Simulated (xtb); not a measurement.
Optimise calculation, with input and output: SiH2S2Cl2 (charge +1)

- system: SiH2S2Cl2 (Si(SH)2Cl2), charge +1, multiplicity 2
- method: GFN1-xTB (xtb 6.7.1)

The geometry comes from this level: GFN2-xTB.

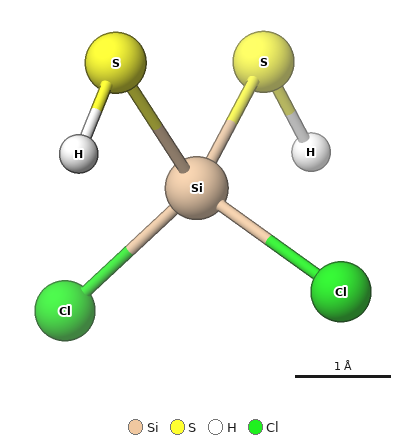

Fig. 1: The structure as given in the input (ball-and-stick view, seen at a tilt).

Input file (mol.json):
```
{"schema_name": "qcschema_molecule", "schema_version": 2, "symbols": ["Si", "S", "H", "S", "H", "Cl", "Cl"], "geometry": [-0.22230738, 0.0041196, -0.15658271, -0.01043129, 0.02405621, 3.9025868, -2.48729532, 0.11599139, 4.28399023, 3.66767495, -0.07643942, -1.33178449, 3.18658847, -0.13398158, -3.79232128, -2.00894895, 3.12647628, -1.4662574, -2.12529938, -3.06022249, -1.43963116], "molecular_charge": 1, "molecular_multiplicity": 2}
```

Run on 1 thread of Arm Neoverse V1, 24 GiB of memory available, shared host.

Launched with:
```bash
xtb mol.json --gfn 1 --dipole -o loose > run.log
```

Log:
```
* xtb version 6.7.1
########################################################################
[ERROR] Program stopped due to fatal error
-2- reading geometry input 'mol.json' failed
-1- JSON support not enabled
########################################################################
```

Standard error:
```
ERROR STOP
Error termination. Backtrace:
abnormal termination of xtb
```

What the run reported:

- outcome: refused by the program

Diagnosis:

The program refused the input.

The xtb run behind this (7 atoms in its input) lasted 0.02 s of wall time on one thread of Arm Neoverse V1. The machine was shared with other jobs, which can slow a run.
